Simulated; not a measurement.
A series of calculations on C2H5F3Ga

Part 1: Relaxation

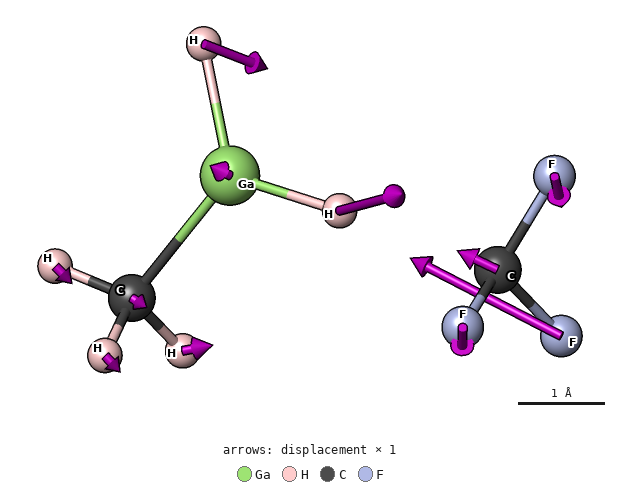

A relaxation of C2H5F3Ga (multiplicity 2). The starting structure is drawn; purple arrows show the displacements, at their true length. The two geometries are superimposed by the best rigid fit.

The picture is a ball-and-stick view, seen at a tilt.

The run was meant to prepare an end point of a later path (reaction) calculation, from a guessed geometry; whether the relaxed structure still is that end point isn't judged here.

Method: UKS PBE/def2-SVP. Set-up: collinear spin; force threshold 0.03 eV/Å; at most 50 steps.

> What did the optimiser do to the structure, and how much energy did it gain?

The largest move after the best rigid fit is that of an F atom, 2.07 Å. By element the largest moves are F 2.07 Å, H 1.94 Å, C 0.54 Å, Ga 0.34 Å. Some distances before and after: F–Ga 4.486 → 2.633 Å, Ga–H 1.580 → 3.318 Å, C–H 2.310 → 1.113 Å, C–F 1.332 → 1.371 Å. New bonds form, among them: C–H (2.31 → 1.11 Å). Bonds break, among them: Ga–H (1.58 → 3.32 Å). Bond angles that change, for instance: Ga–C–H 113.8° → 108.0°, Ga–C–H 109.4° → 113.2°, H–Ga–C 123.0° → 119.7°. Among other motions, groups turn about C–Ga by about 65°. The energy falls by 29.1 kcal/mol in 40 accepted moves (43 points after the start). The largest force component goes from 0.3 to 0.011 eV/Å. The line search rejected the trial steps at points 20, 33, 42 of the run, counted from 0. The forces were under the threshold at step 14 (counted from 0), but the run went on from there.

Limits of the set-up: the start holds two separate molecules, 2.3 Å apart at their closest, whose relative position is a soft coordinate and is computed without a dispersion correction.

Part 2: Relaxation

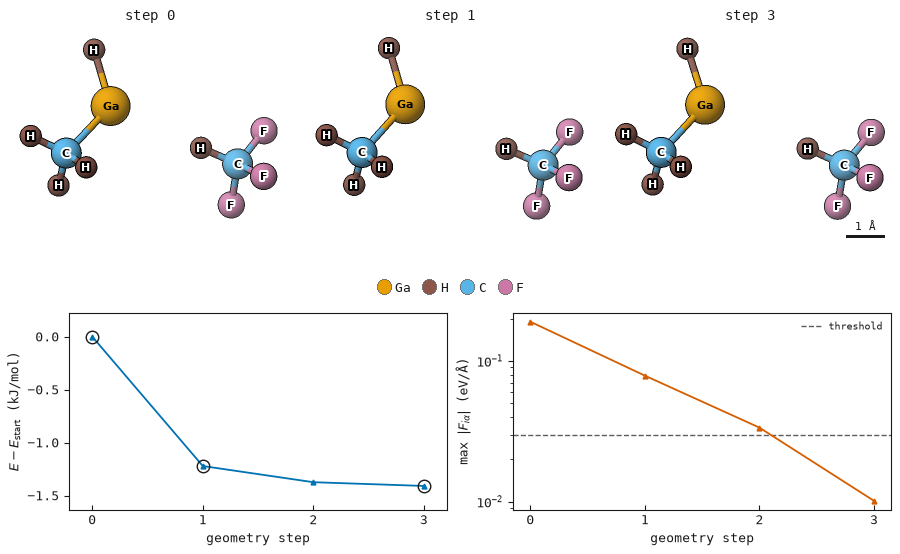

Frames of a relaxation of C2H5F3Ga (multiplicity 2), marked on the history of the run. Style: ball-and-stick. Shown at a tilt.

The run was meant to prepare an end point of a later path (reaction) calculation, from a guessed geometry; whether the relaxed structure still is that end point isn't judged here.

All numbers below come from an electronic-structure code, UKS PBE/def2-SVP.

Input file:
```yaml
crystal:
  periodic: [false, false, false]
  atoms:
    - { symbol: Ga, position_ang: [0.081961, 0.001611, -0.397882] }
    - { symbol: H, position_ang: [0.01786, 0.000266, 2.371122] }
    - { symbol: H, position_ang: [1.436061, -0.002561, -1.288249] }
    - { symbol: C, position_ang: [-1.742758, 0.003088, -1.220486] }
    - { symbol: H, position_ang: [-2.27745, -0.91618, -0.899449] }
    - { symbol: H, position_ang: [-2.318058, 0.866328, -0.823698] }
    - { symbol: H, position_ang: [-1.724395, 0.048878, -2.328301] }
    - { symbol: C, position_ang: [0.01656, -0.000211, 3.488073] }
    - { symbol: F, position_ang: [-0.665854, -1.062696, 3.956696] }
    - { symbol: F, position_ang: [1.276843, -0.060108, 3.955798] }
    - { symbol: F, position_ang: [-0.56247, 1.121485, 3.957676] }
magnetization:
  spin_polarized: true
  initial_magnetization: 1
basis:
  gaussian: { orbitals: def2-SVP }
hamiltonian:
  xc: pbe
relax:
  f_tol: 0.03
  max_steps: 50
```

Launched with:
```bash
dft run input.yaml --threads 4 --pin off --max-ram 5120MiB --backend cpu --events-out ev --progress --plain --runs-dir out
```

Question: Describe the path.

Answer: The largest move after the best rigid fit is that of F10, 0.21 Å. Largest moves by element: F 0.21 Å, H 0.20 Å, C 0.19 Å, Ga 0.16 Å. Among the contacts that change: Ga1–H3 1.621 → 1.616 Å. Bond angles that change, for instance: Ga1–C4–H7 113.3° → 110.9°. The energy falls by 1.41 kJ/mol in 3 geometry steps. Largest force component: 0.19 eV/Å at the start, 0.01 eV/Å at the end. Cost: 11 s on 4 threads of Arm Neoverse V1, on a shared host, peak memory 0.21 GiB. From step 0 to 1: H and C and F atoms move most (0.17 Å), energy −1.22 kJ/mol. From step 1 to 3: H3 moves most (0.05 Å), energy −0.19 kJ/mol.

| step | E − E(0), kJ/mol | largest force component, eV/Å |
| --- | --- | --- |
| 0 | 0.00 | 0.1904 |
| 1 | -1.22 | 0.0787 |
| 2 | -1.37 | 0.0336 |
| 3 | -1.41 | 0.0101 |

Limits of the set-up: the start holds two separate molecules, 2.8 Å apart at their closest, whose relative position is a soft coordinate and is computed without a dispersion correction.

Part 3: Path

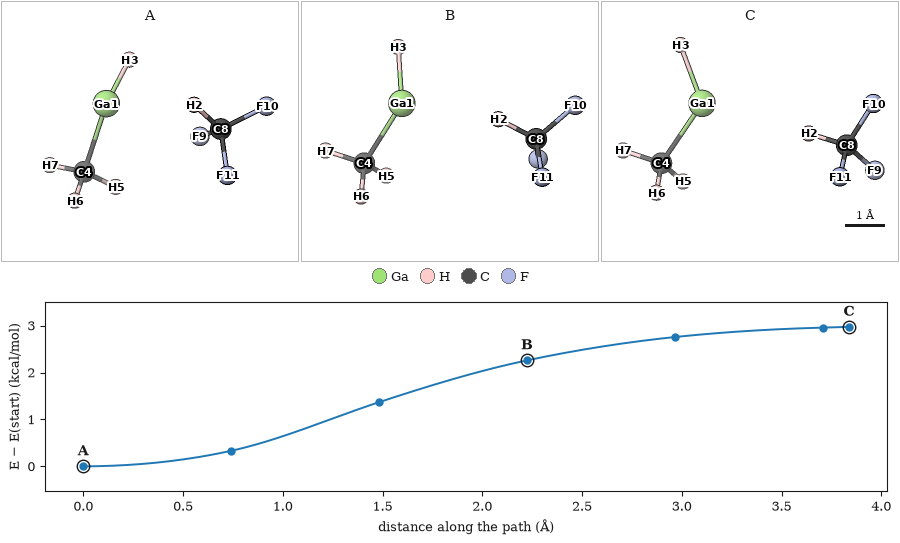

NEB run on C2H5F3Ga (multiplicity 2), made up at the start of CH4Ga and CHF$_{3}$. Images are numbered from 0 (start) to 6 (end). Frames A to C are images 0, 3, 6. A ball-and-stick model, seen from a free direction.

All numbers below come from an electronic-structure code, UKS PBE/def2-SVP. Set-up: 5 movable images; climbing image; force threshold 0.03 eV/Å; iteration limit 60; starting path through a guess of the saddle point.

### Describe the mechanism and the energy profile.

No barrier shows: the energy is highest at the end, and the end lies 2.97 kcal/mol above the start. No bond forms or breaks between the ends. The band converged in 12 iterations. The largest component of the band force went from 18 to 0.023 eV/Å.

Limits of the set-up: the start holds two separate molecules, 2.6 Å apart at their closest, whose relative position is a soft coordinate and is computed without a dispersion correction.
